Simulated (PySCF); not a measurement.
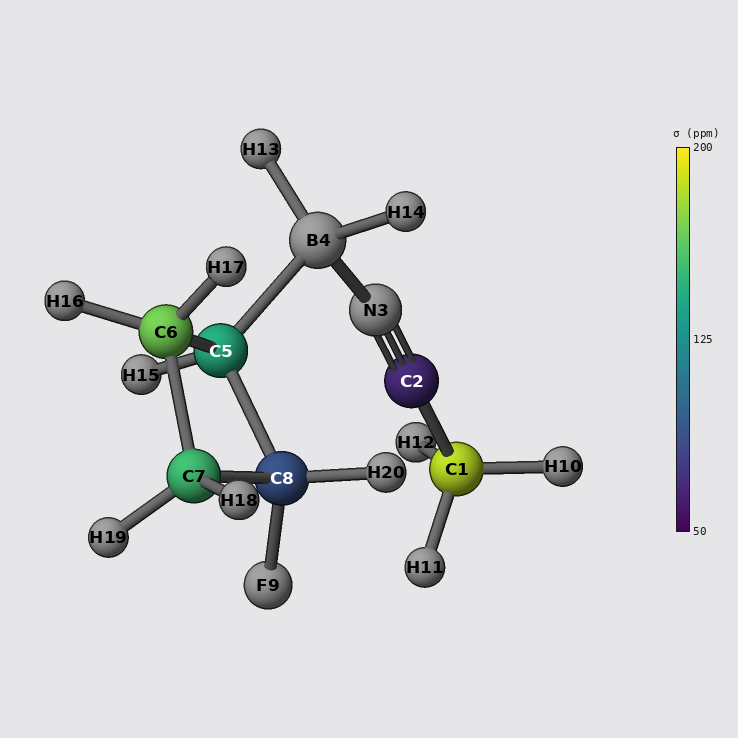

Atoms are coloured by their isotropic NMR shieldings (C only, the others grey). Computed geometry: GFN2-xTB optimisation. No frequency run is at hand to confirm it as a minimum. Method: GIAO PBE0/pcSseg-1 NMR shielding, non-relativistic, gas phase (PySCF 2.14.0).

Give the isotropic NMR shieldings of the C atoms atom by atom.

```tsv
atom	σ (ppm)
C1	185.0
C2	68.4
C5	143.0
C6	168.4
C7	153.8
C8	88.5
```

The geometry is semi-empirical. Around B such bond lengths and angles can be off by a tenth of an ångström or more and by several degrees, and values that hang on the shape move with them.

The PBE0/pcSseg-1 NMR shielding run behind this (20 atoms in its input) took 70 s (wall time) on one thread of Arm Neoverse N1, with a peak memory of 0.93 GiB. The host was shared, so the time is rough.
